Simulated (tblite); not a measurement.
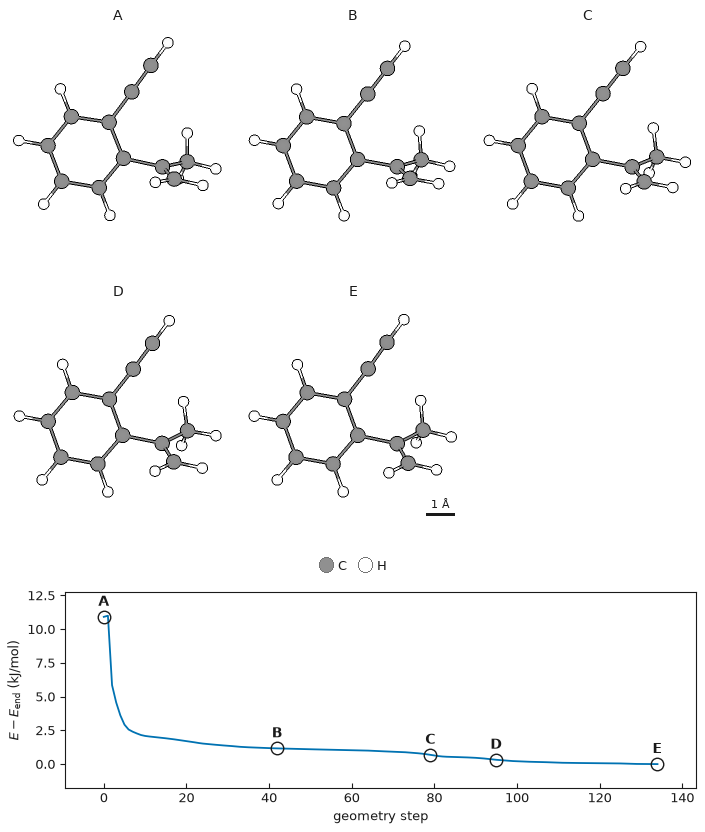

Frames of a relaxation of C$_{11}$H$_{10}$, marked on the history of the run. Style: ball-and-stick. Shown at a tilt.

These are results of GFN2-xTB geometry optimisation, gas phase in tblite 0.8.0, not measurements. 

What happens along the run?

Answer. Over 134 geometry steps the energy falls by 10.9 kJ/mol. An H atom moves most after the best rigid fit: 0.57 Å. Largest moves by element: H 0.57 Å, C 0.32 Å. Near-neighbour distances that change, for instance: C–C 1.413 → 1.390 Å, C–H 1.103 → 1.087 Å, C–C 1.341 → 1.325 Å, C–C 1.216 → 1.201 Å. Groups turn about C–C by about 20°. From step 0 to 42: H atoms move most (0.15 Å), energy −9.75 kJ/mol. From step 42 to 79: an H atom moves most (0.23 Å), energy −0.48 kJ/mol. From step 79 to 95: an H atom moves most (0.25 Å), energy −0.37 kJ/mol. From step 95 to 134: an H atom moves most (0.14 Å), energy −0.32 kJ/mol.

```csv
step,"E − E(0), kJ/mol"
0,0.00
1,0.08
2,-5.06
3,-6.35
4,-7.30
5,-7.99
6,-8.35
7,-8.51
8,-8.64
9,-8.76
10,-8.83
17,-9.08
23,-9.35
30,-9.55
36,-9.68
43,-9.76
49,-9.81
56,-9.86
62,-9.89
69,-9.98
75,-10.08
82,-10.35
88,-10.42
95,-10.60
101,-10.72
108,-10.79
114,-10.83
121,-10.85
127,-10.89
134,-10.91
```

The GFN2-xTB geometry optimisation behind this (21 atoms in its input) took 1.1 s (wall time) on one thread of Arm Neoverse V1, with a peak memory of 0.18 GiB. The host was shared with other jobs.
